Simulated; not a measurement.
# AlC2 (sextet): inputs that go wrong

1 input is run for AlC2 (sextet) as typed; the log has to tell whether the result can be used and what must change.

Program: an electronic-structure code, Gaussian basis. Level of theory: the settings change from run to run. These are calculated values, not measurements.

28 further runs of the same task are left out: 2 for a known fault of the program, 14 that didn't finish, 12 set aside as unsound or not needed. Runs told in other sessions of the task aren't counted.

### 1 What is computed

The geometry is a PBE0/def2-TZVP stationary point (not a proven minimum) of the parent state, kept for this charge and spin.

3 atoms, charge 0, spin multiplicity 6.

Atoms are counted from 1 here; the program's logs count them from 0.

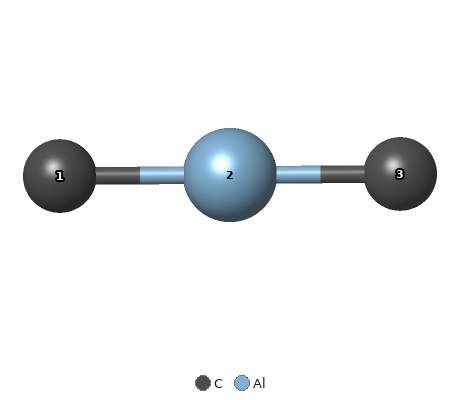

The structure; carbon dark grey, aluminium light blue; atoms are numbered from 1 in the order of the file.

### 2 Attempt 1

Contents of in.yaml:

```yaml
crystal:
  periodic: [false, false, false]
  atoms:
    - {symbol: C, position_ang: [0.000000, 0.000000, 1.931400]}
    - {symbol: Al, position_ang: [0.000000, 0.000000, 0.000000]}
    - {symbol: C, position_ang: [0.000000, 0.000000, -1.931400]}
basis:
  gaussian: {orbitals: cc-pVDZ}
magnetization: {spin_polarized: false, initial_magnetization: 5}
hamiltonian: {xc: pbe}
correlation: {method: sc_nevpt2, electrons: outside_noble_gas, active_space: {window: {electrons: 7, orbitals: 7}}}
accuracy: high
```

On the command line:

```console
$ dft run in.yaml --threads 1 --pin off --events-out ev --progress --plain --max-ram 2393MiB
```

Standard output:

```text
Error: invalid value for `correlation.active_space`: it starts from restricted Hartree–Fock orbitals; set hamiltonian.xc: hf without magnetization.spin_polarized
```

Wall time 0.03 s (1 thread of Arm Neoverse V2, shared host).

**Diagnosis.** The run was refused. An active space is asked on a functional's orbitals. To mend it, start from Hartree-Fock.

### 3 How the runs ended

```tsv
attempt	level	ended	cause	time
1	NEVPT2(7,7)/cc-pVDZ	refused	an active space is asked on a functional's orbitals	0.03 s
```

1 refused.
